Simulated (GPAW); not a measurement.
# Where the electrons go in TiCo₃

TiCo₃, cubic, space group Pm3̄m (No. 221), with a = 3.570 Å. The map shows the electron density less that of free, spherical, neutral atoms set at the same places, in a plane through a Co atom and its nearest neighbour. It comes from a density by PBE in GPAW (a 450 eV cutoff and 7 × 7 × 7 k-points). The cell and the atoms were relaxed with PBE first. The run is spin-polarised and started ferromagnetic. Orange marks more electrons than in the free atoms, purple fewer; grey discs hide the 0.65 Å about each nucleus in or near the plane. Values under −0.05 e/Å³, found near nuclei, share the last colour.

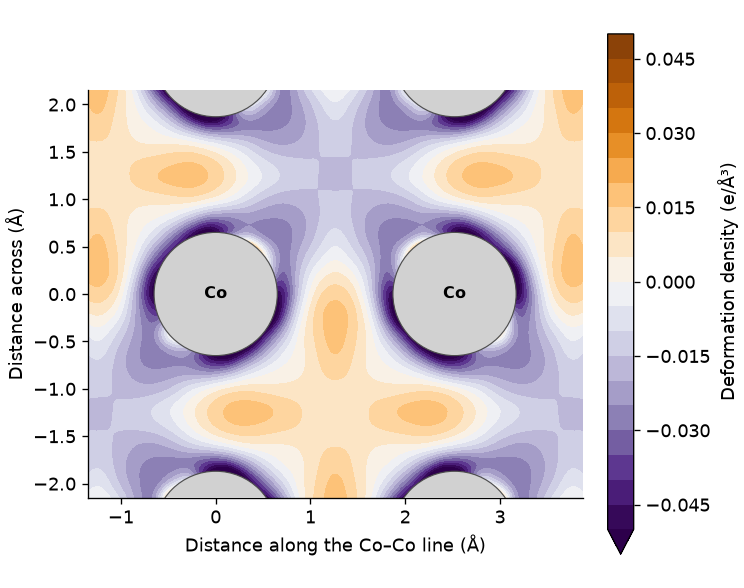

The two atoms are 2.52 Å apart, and the deformation density between them is highest about halfway, at 0.015 e/Å³. There is no strong ridge between the nuclei, as is usual for metals, whose bonding electrons are spread over the whole crystal. Summed over the region nearest to each atom, the charges are Co −0.07 e and Ti +0.21 e (positive: electrons lost). In the whole cell, more than half an ångström from the nuclei, the deformation density runs from −0.140 to 0.251 e/Å³. The run says nothing on whether this crystal structure is the stable one.

Values given without a source come from calculations.

The run (GPAW, SCF and density, PBE, spin-polarised, TiCo3, 4 atoms, k-mesh 7×7×7, cutoff 450 eV) took 33 s on 4 MPI ranks of Arm Neoverse N1, shared host.
